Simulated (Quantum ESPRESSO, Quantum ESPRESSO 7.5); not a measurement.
# 1T-HfO2, 1 layer: a series in biaxial strain

Aim: how the results for 1T-HfO2, 1 layer change with biaxial strain.

Program: Quantum ESPRESSO 7.5. Level of theory: plane-wave DFT, PBE, GBRV ultrasoft pseudopotentials. Results are calculated unless marked as measured.

## (1) Set-up

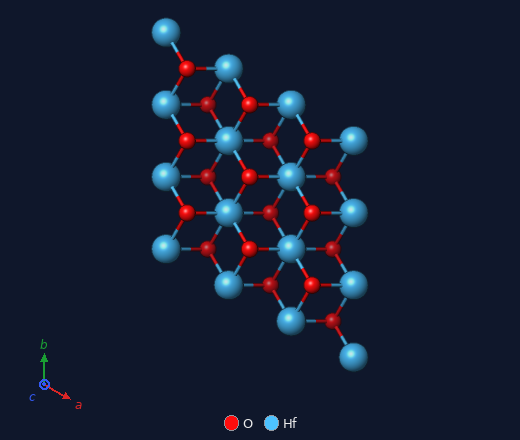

The starting structure, seen from above (oxygen red, hafnium blue). 3×3×1 cells are drawn. Some periodic images of atoms are drawn too.

The cell holds 3 atoms: 2 O and 1 Hf. Its edges and angles: a = 3.240 Å, b = 3.240 Å, c = 17.519 Å, α = 90.0°, β = 90.0°, γ = 120.0°. It derives from HfO2. Vacuum lies along c.

Set-up: Cell and atoms are first relaxed; each strained cell is then held and the atoms relax in it. A periodic run with 15 Å of vacuum in the starting cell gives the vacuum levels, and bands follow along a path.

Members -2, -1, 0, 1 and 2 took the same steps and show in the table alone.

This sheet is a model structure: its symmetry is held, and its stability is not tested here.

## (2) Variable-cell relaxation of the reference

What the set-up leaves free in this member is relaxed.

The input, ref.relax.in:

```
&control
  prefix = 'ref.relax'
  outdir = './out'
  pseudo_dir = './pseudo'
  nstep = 80
  forc_conv_thr = 0.0004
  calculation = 'vc-relax'
  etot_conv_thr = 1e-06
/
&system
  ibrav = 0
  nat = 3
  ntyp = 2
  ecutwfc = 50
  ecutrho = 250
  occupations = 'smearing'
  smearing = 'fd'
  degauss = 0.004
/
&electrons
  conv_thr = 1e-09
  mixing_beta = 0.4
  electron_maxstep = 120
  mixing_mode = 'plain'
/
&ions
/
&cell
  cell_dofree = '2Dxy'
  press_conv_thr = 0.3
/
ATOMIC_SPECIES
  O   15.9990  o_pbe_v1.2.uspp.F.UPF
  Hf  178.4900  hf_pbe_v1.uspp.F.UPF
CELL_PARAMETERS angstrom
  3.24000000000000 0.00000000000000 0.00000000000000
  -1.62000000000000 2.80592230826158 0.00000000000000
  0.00000000000000 0.00000000000000 17.51859087586690
ATOMIC_POSITIONS crystal
  O   0.666666666700 0.333333333300 0.428116624970
  Hf  0.000000000000 0.000000000000 0.500000000000
  O   0.333333333300 0.666666666700 0.571883375030
K_POINTS automatic
  12 12 1 0 0 0
```

On the command line:

```sh
OMP_NUM_THREADS=1 mpirun -n 4 pw.x -nk 4 -in ref.relax.in > ref.relax.out
```

Output:

```text
Program PWSCF v.7.5 starts
[citation notice left out]

     Parallel version (MPI & OpenMP), running on       4 processor cores
     Number of MPI processes:                 4
     Threads/MPI process:                     1

     MPI processes distributed on     1 nodes
[...]
Current dimensions of program PWSCF are:
     Max number of different atomic species (ntypx) = 10
     Max number of k-points (npk) =  40000
     Max angular momentum in pseudopotentials (lmaxx) =  4
     Message from routine setup:
     using ibrav=0 with symmetry is DISCOURAGED, use correct ibrav instead

     K-points division:     npool     =       4
     Subspace diagonalization in iterative solution of the eigenvalue problem:
     a serial algorithm will be used

     G-vector sticks info
     --------------------
     sticks:   dense  smooth     PW     G-vecs:    dense   smooth      PW
     Sum         649     511    151                71867    51359    8499

     Using Slab Decomposition

     bravais-lattice index     =            0
     lattice parameter (alat)  =       6.1227  a.u.
     unit-cell volume          =    1074.7722 (a.u.)^3
     number of atoms/cell      =            3
     number of atomic types    =            2
     number of electrons       =        24.00
     number of Kohn-Sham states=           16
     kinetic-energy cutoff     =      50.0000  Ry
     charge density cutoff     =     250.0000  Ry
     scf convergence threshold =      1.0E-09
     mixing beta               =       0.4000
     number of iterations used =            8  plain     mixing
     energy convergence thresh.=      1.0E-06
     force convergence thresh. =      4.0E-04
     press convergence thresh. =      3.0E-01
     Exchange-correlation= SLA  PW   PBE  PBE
                           (   1   4   3   4   0   0   0)
     nstep                     =           80

     celldm(1)=   6.122713  celldm(2)=   0.000000  celldm(3)=   0.000000
     celldm(4)=   0.000000  celldm(5)=   0.000000  celldm(6)=   0.000000

     crystal axes: (cart. coord. in units of alat)
               a(1) = (   1.000000   0.000000   0.000000 )
               a(2) = (  -0.500000   0.866025   0.000000 )
               a(3) = (   0.000000   0.000000   5.406972 )

     reciprocal axes: (cart. coord. in units 2 pi/alat)
               b(1) = (  1.000000  0.577350 -0.000000 )
               b(2) = (  0.000000  1.154701  0.000000 )
               b(3) = (  0.000000 -0.000000  0.184946 )

     PseudoPot. # 1 for O  read from file:
     ./pseudo/o_pbe_v1.2.uspp.F.UPF
     Pseudo is Ultrasoft + core correction, Zval =  6.0
     Generated by new atomic code, or converted to UPF format
     Using radial grid of  737 points,  5 beta functions with:
                l(1) =   0
                l(2) =   0
                l(3) =   1
                l(4) =   1
                l(5) =   2
     Q(r) pseudized with  8 coefficients,  rinner =    0.900   0.900   0.900
                                                       0.900   0.900

     PseudoPot. # 2 for Hf read from file:
     ./pseudo/hf_pbe_v1.uspp.F.UPF
     Pseudo is Ultrasoft + core correction, Zval = 12.0
     Generated by new atomic code, or converted to UPF format
     Using radial grid of  921 points,  8 beta functions with:
                l(1) =   0
                l(2) =   0
                l(3) =   0
                l(4) =   1
                l(5) =   1
                l(6) =   2
                l(7) =   2
                l(8) =   3
     Q(r) pseudized with  6 coefficients,  rinner =    1.200   1.200   1.200
                                                       1.200   1.200   1.200
                                                       1.200

     atomic species   valence    mass     pseudopotential
     O                 6.00    15.99900     O ( 1.00)
     Hf               12.00   178.49000     Hf( 1.00)

     12 Sym. Ops., with inversion, found

   Cartesian axes

     site n.     atom                  positions (alat units)
         1        O      tau(   1) = (   0.5000000   0.2886751   2.3148148  )
         2        Hf     tau(   2) = (   0.0000000   0.0000000   2.7034862  )
         3        O      tau(   3) = (  -0.0000000   0.5773503   3.0921577  )

     number of k points=    19  Fermi-Dirac smearing, width (Ry)=  0.0040
                       cart. coord. in units 2pi/alat
        k(    1) = (   0.0000000   0.0000000   0.0000000), wk =   0.0138889
        k(    2) = (   0.0000000   0.0962250   0.0000000), wk =   0.0833333
        k(    3) = (   0.0000000   0.1924501   0.0000000), wk =   0.0833333
        k(    4) = (   0.0000000   0.2886751   0.0000000), wk =   0.0833333
        k(    5) = (   0.0000000   0.3849002   0.0000000), wk =   0.0833333
        k(    6) = (   0.0000000   0.4811252   0.0000000), wk =   0.0833333
        k(    7) = (   0.0000000  -0.5773503   0.0000000), wk =   0.0416667
        k(    8) = (   0.0833333   0.1443376   0.0000000), wk =   0.0833333
        k(    9) = (   0.0833333   0.2405626   0.0000000), wk =   0.1666667
        k(   10) = (   0.0833333   0.3367877   0.0000000), wk =   0.1666667
[...]
k(   19) = (   0.3333333   0.5773503   0.0000000), wk =   0.0277778

     Dense  grid:    71867 G-vectors     FFT dimensions: (  32,  32, 180)

     Smooth grid:    51359 G-vectors     FFT dimensions: (  27,  27, 150)

     Estimated max dynamical RAM per process >     182.69 MB

     Estimated total dynamical RAM >     678.14 MB

     Check: negative core charge=   -0.000007

     Initial potential from superposition of free atoms

     starting charge      22.0000, renormalised to      24.0000

     negative rho (up, down):  1.206E-01 0.000E+00
     Starting wfcs are   21 randomized atomic wfcs

     total cpu time spent up to now is        4.9 secs

     per-process dynamical memory:    69.7 Mb

     Self-consistent Calculation

     iteration #  1     ecut=    50.00 Ry     beta= 0.40
     Davidson diagonalization with overlap
     ethr =  1.00E-02,  avg # of iterations =  4.8

     negative rho (up, down):  1.166E-01 0.000E+00

     total cpu time spent up to now is        7.9 secs

     total energy              =    -223.83160725 Ry
     estimated scf accuracy    <       1.00982126 Ry

     iteration #  2     ecut=    50.00 Ry     beta= 0.40
[...]
negative rho (up, down):  1.161E-01 0.000E+00

[...]
total energy              =    -223.88469653 Ry
     estimated scf accuracy    <       0.28542024 Ry

     iteration #  3     ecut=    50.00 Ry     beta= 0.40
[...]
internal energy E=F+TS    =    -223.98846284 Ry

     The total energy is F=E-TS. E is the sum of the following terms:
     one-electron contribution =    -889.21902547 Ry
     hartree contribution      =     445.64517195 Ry
     xc contribution           =     -90.37766813 Ry
     ewald contribution        =     309.96305881 Ry

     convergence has been achieved in   8 iterations

     negative rho (up, down):  1.192E-01 0.000E+00

     Forces acting on atoms (cartesian axes, Ry/au):

     atom    1 type  1   force =     0.00000000    0.00000000    0.06007602
     atom    2 type  2   force =     0.00000000    0.00000000    0.00000000
     atom    3 type  1   force =    -0.00000000   -0.00000000   -0.06007602

     Total force =     0.084960     Total SCF correction =     0.000077

     Computing stress (Cartesian axis) and pressure

     negative rho (up, down):  1.192E-01 0.000E+00
          total   stress  (Ry/bohr**3)                   (kbar)     P=      -13.17
  -0.00001693  -0.00000000  -0.00000000           -2.49       -0.00       -0.00
  -0.00000000  -0.00001693  -0.00000000           -0.00       -2.49       -0.00
  -0.00000000  -0.00000000  -0.00023478           -0.00       -0.00      -34.54

     Energy error            =      3.4E-02 Ry
     Gradient error          =      6.0E-02 Ry/Bohr
     Cell gradient error     =      2.5E+00 kbar

     number of scf cycles    =   3
     number of bfgs steps    =   2

     enthalpy           old  =    -223.9549343083 Ry
     enthalpy           new  =    -223.9884628423 Ry

     CASE: enthalpy          _new < enthalpy          _old

     new trust radius        =       0.1755978348 bohr
     new conv_thr            =       0.0000000010 Ry

     new unit-cell volume =   1038.35293 a.u.^3 (   153.86803 Ang^3 )
     density =      2.27158 g/cm^3

CELL_PARAMETERS (angstrom)
   3.184632287  -0.000000000   0.000000000
  -1.592316143   2.757972462   0.000000000
   0.000000000   0.000000000  17.518590876

ATOMIC_POSITIONS (crystal)
O                0.6666666667        0.3333333333        0.4436483862
Hf              -0.0000000000        0.0000000000        0.5000000000
O                0.3333333333        0.6666666667        0.5563516138

[...]
NEW-OLD atomic charge density approx. for the potential
     New effective cutoffs (rho, wfc):  258.09   51.73

     Check: negative core charge=   -0.000005

     negative rho (up, down):  1.203E-01 0.000E+00

     total cpu time spent up to now is       89.2 secs

     per-process dynamical memory:   106.6 Mb

[...]
!    total energy              =    -223.99779051 Ry
[...]
Total force =     0.008291     Total SCF correction =     0.000054
[...]
number of bfgs steps    =   3
[...]
new trust radius        =       0.0255659503 bohr
[...]
!    total energy              =    -223.99903220 Ry
[...]
Total force =     0.004374     Total SCF correction =     0.000019
[...]
number of bfgs steps    =   4
[...]
new trust radius        =       0.0281225453 bohr
[...]
!    total energy              =    -223.99996186 Ry
[...]
Total force =     0.007217     Total SCF correction =     0.000002
[...]
number of bfgs steps    =   5
[...]
new trust radius        =       0.0421838179 bohr
[...]
!    total energy              =    -224.00083784 Ry
[...]
Total force =     0.005658     Total SCF correction =     0.000007
[...]
number of bfgs steps    =   6
[...]
new trust radius        =       0.0287952773 bohr
[...]
!    total energy              =    -224.00104765 Ry
[...]
Total force =     0.001602     Total SCF correction =     0.000014
[...]
number of bfgs steps    =   7
[...]
new trust radius        =       0.0026944880 bohr
[...]
!    total energy              =    -224.00105100 Ry
[...]
Total force =     0.000448     Total SCF correction =     0.000007
[...]
number of bfgs steps    =   8
[...]
new trust radius        =       0.0007291686 bohr
[...]
!    total energy              =    -224.00105132 Ry
[...]
Total force =     0.000010     Total SCF correction =     0.000012
[...]
Self-consistent Calculation

     iteration #  1     ecut=    50.00 Ry     beta= 0.40
     Davidson diagonalization with overlap
     c_bands:  1 eigenvalues not converged
     c_bands:  1 eigenvalues not converged
     c_bands:  1 eigenvalues not converged
     c_bands:  2 eigenvalues not converged
     c_bands:  1 eigenvalues not converged
     ethr =  1.00E-06,  avg # of iterations = 19.8

     negative rho (up, down):  1.160E-01 0.000E+00

     total cpu time spent up to now is      237.3 secs

     total energy              =    -223.91624269 Ry
     estimated scf accuracy    <       1.04406141 Ry

[...]
iteration # 13     ecut=    50.00 Ry     beta= 0.40
[...]
negative rho (up, down):  1.188E-01 0.000E+00

[...]
End of self-consistent calculation

          k = 0.0000 0.0000 0.0000 (  6351 PWs)   bands (ev):

   -64.0245 -32.8981 -32.4387 -32.4387 -20.9407 -19.0743  -7.4798  -7.4798
    -7.1024  -4.5522  -4.1685  -4.1685   1.2741   1.6049   3.0250   3.1144

          k = 0.0000 0.0960 0.0000 (  6394 PWs)   bands (ev):

   -64.0221 -32.8869 -32.4966 -32.4488 -20.8305 -19.1439  -7.4458  -7.3948
    -7.0254  -4.5215  -4.3874  -4.2666   1.2644   1.4376   1.8172   3.1343

          k = 0.0000 0.1921 0.0000 (  6404 PWs)   bands (ev):

   -64.0156 -32.8567 -32.6497 -32.4763 -20.5387 -19.3203  -7.3491  -7.1644
    -6.8340  -5.1111  -4.4999  -4.1934   1.2069   1.8552   2.2531   3.4192

          k = 0.0000 0.2881 0.0000 (  6420 PWs)   bands (ev):

   -64.0066 -32.8639 -32.8007 -32.5135 -20.1981 -19.4921  -7.3017  -6.8630
    -6.6682  -5.5243  -4.7433  -4.0152   1.1476   2.3708   2.4564   3.7675

          k = 0.0000 0.3841 0.0000 (  6462 PWs)   bands (ev):

   -63.9977 -33.0479 -32.7648 -32.5504 -20.0984 -19.4085  -7.6174  -6.6017
    -6.4238  -5.3793  -4.8888  -4.0525   1.0930   2.3735   2.8360   4.3385

          k = 0.0000 0.4802 0.0000 (  6460 PWs)   bands (ev):

   -63.9911 -33.1824 -32.7328 -32.5772 -20.1953 -19.1667  -8.0187  -6.4617
    -6.0079  -5.1519  -4.9120  -4.2468   1.0273   2.2260   3.1501   5.1904

[...]
the Fermi energy is    -2.2095 ev

!    total energy              =    -224.00104533 Ry
     estimated scf accuracy    <          5.6E-12 Ry
     smearing contrib. (-TS)   =      -0.00000000 Ry
     internal energy E=F+TS    =    -224.00104533 Ry

     The total energy is F=E-TS. E is the sum of the following terms:
     one-electron contribution =    -888.49756982 Ry
     hartree contribution      =     445.52306035 Ry
     xc contribution           =     -90.45692148 Ry
     ewald contribution        =     309.43038561 Ry

     convergence has been achieved in  13 iterations

     negative rho (up, down):  1.188E-01 0.000E+00

     Forces acting on atoms (cartesian axes, Ry/au):

     atom    1 type  1   force =    -0.00000000   -0.00000000   -0.00000176
     atom    2 type  2   force =    -0.00000000   -0.00000000    0.00000000
     atom    3 type  1   force =     0.00000000    0.00000000    0.00000176

     Total force =     0.000002     Total SCF correction =     0.000002
     SCF correction compared to forces is large: reduce conv_thr to get better values

     Computing stress (Cartesian axis) and pressure

     ne
```

The job ended after 4.4 min (4 MPI ranks of Intel Xeon Platinum 8259CL at 2.50GHz (Skylake/Cascade Lake), shared host; peak memory 0.95 GiB; 17 min of CPU time).

The steps of the relaxation:

| step | energy less that of the first step (eV) | largest force (eV/Å) | volume (Å³) |
| --- | --- | --- | --- |
| 1 | 0.0000 | 4.1454 | 159.26 |
| 2 | -0.6670 | 3.0423 | 156.98 |
| 3 | -1.1232 | 1.5446 | 154.84 |
| 4 | -1.2501 | 0.1507 | 153.87 |
| 5 | -1.2670 | 0.0795 | 155.09 |
| 6 | -1.2796 | 0.1312 | 156.44 |
| 7 | -1.2916 | 0.1029 | 158.48 |
| 8 | -1.2944 | 0.0291 | 159.88 |
| 9 | -1.2945 | 0.0081 | 159.92 |
| 10 | -1.2945 | 0.0002 | 159.91 |
| 11 | -1.2944 | 0.0000 | 159.91 |

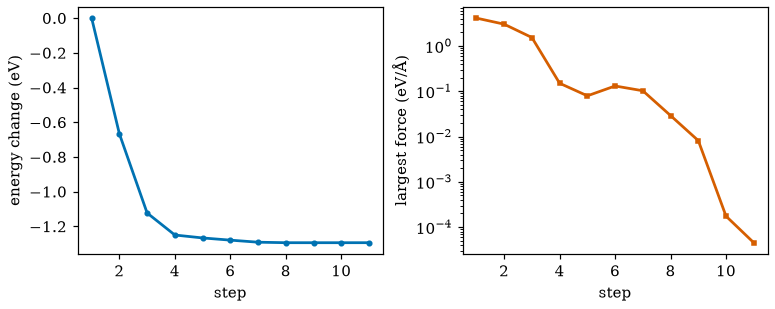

Energy and largest force along the relaxation.

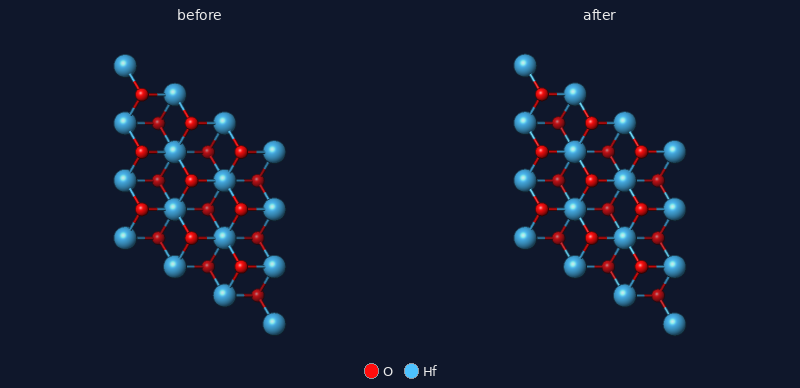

The structure before and after the relaxation, drawn at the same scale.

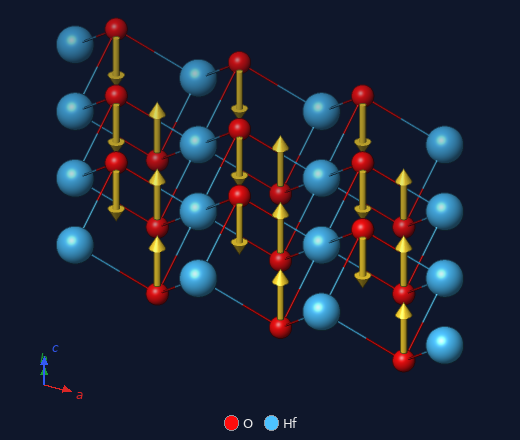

Displacements in the relaxation, exaggerated, measured against the changing cell; the longest in the cell stands for 0.29 Å. 3×3×1 cells are drawn. Some periodic images of atoms are drawn too.

| cell as run | before | after | change |
| --- | --- | --- | --- |
| a (Å) | 3.240 | 3.247 | +0.2 % |
| b (Å) | 3.240 | 3.247 | +0.2 % |

The atoms that moved most (Å, along periodic axes as changes of fractional coordinates times the final cell, across vacuum about the mean position):

| atom | dx | dy | dz | length |
| --- | --- | --- | --- | --- |
| O3 | 0.000 | 0.000 | -0.293 | 0.293 |
| O1 | 0.000 | 0.000 | 0.293 | 0.293 |

The relaxed structure:

```xyz
3
Lattice="3.2465 0.0000 0.0000 -1.6233 2.8116 0.0000 0.0000 0.0000 17.5186" Properties=species:S:1:pos:R:3
O     1.6233    0.9372    7.7931
Hf    0.0000    0.0000    8.7593
O     0.0000    1.8744    9.7255
```

 The last row is no step: it is a fresh SCF in the final cell with a new plane-wave basis, +0 meV from the row before.

This step gave:

* free energy: -3047.6895 eV
* Fermi energy: -2.209 eV

(Continued in part 2 of 7.)

[Logs are printed without paths, hosts, clocks, repeated set-up lines and the standing remarks that a program may print on its own settings, such as how far it seeks lower states.]

[Hosts, paths, dates, database ids (printed as entryN), source tags and the programs' standing remarks are cut or masked in the printed files.]

[Maps of the electrostatic potential energy from the unnamed code leave out the sawtooth potential of an applied field or a dipole correction, so their vacuum need not be flat; planar profiles and work functions include it.]
